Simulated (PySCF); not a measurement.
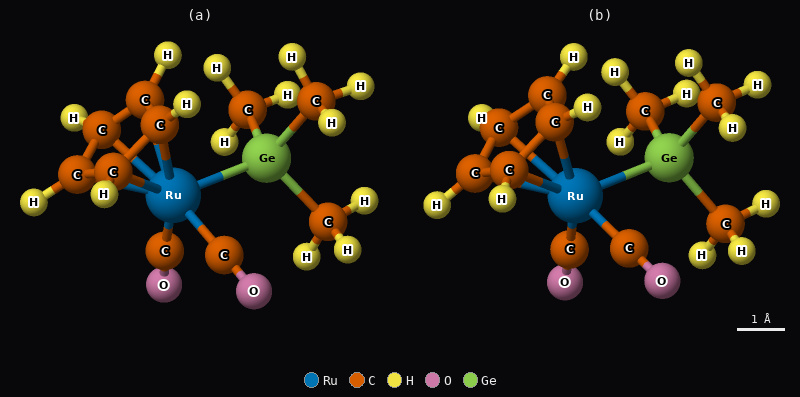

The structure of C₁₀H₁₄GeO₂Ru before (left) and after (right) a relaxation, at one scale.

The picture is a ball-and-stick view, seen at a tilt.

The start comes from GFN2-xTB. Its atoms were then displaced at random by about 0.03 Å.

Computed with PySCF, PBE0-D3(BJ)/def2-SVP geometry optimisation, gas phase. 

### Summarise the run.

Over 18 geometry steps the energy falls by 2.042 eV. The atom that moves furthest after the best rigid fit is an O atom (0.32 Å). By element the largest moves are O 0.32 Å, H 0.22 Å, C 0.18 Å, Ru 0.13 Å, Ge 0.09 Å. Among the contacts that change: C–C 1.257 → 1.423 Å, C–Ru 2.115 → 2.254 Å, C–Ru 1.950 → 1.848 Å, Ge–Ru 2.384 → 2.483 Å. Bond angles that change, for instance: Ru–C–H 137.5° → 123.4°, Ru–C–H 134.1° → 122.9°, C–C–H 116.1° → 125.9°. Cost: 9.2 min on 2 threads of AMD EPYC 9R45 96-Core Processor, with other jobs on the host.
